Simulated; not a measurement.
# Layer-resolved density of states of Sc/Pb(110)

The density of states of Sc/Pb(110), projected onto the atoms of each layer (PBE, 3 × 5 k-points in the plane). Symbols along the top name the layers, the dashed line is the Fermi level. The brightest or darkest 1 % of values share one colour.

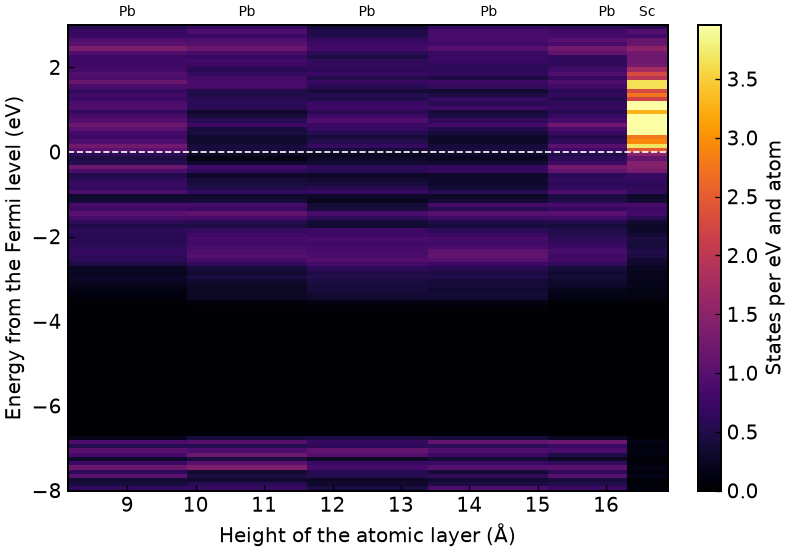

Within 1 eV of the Fermi level the Sc layer at 16.6 Å (one atom a cell, where full layers have four) has the most states, 2.52 per eV and atom, and the Pb layers at 10.8 and 14.3 Å the fewest, 0.44. There is one Sc atom to 69.3 Å² of surface. Sc sits on the upper face alone. The lower face is bare. Only some of the empty bands were computed, so the map stops below the last of them and may lack states near its top. Spin–orbit coupling is left out.

The run (relaxation of atoms and DOS, PBE, ScPb20, 21 atoms, k-mesh 3×5×1, cutoff 420 eV) took 15 min on 4 threads of Arm Neoverse V1, shared host.
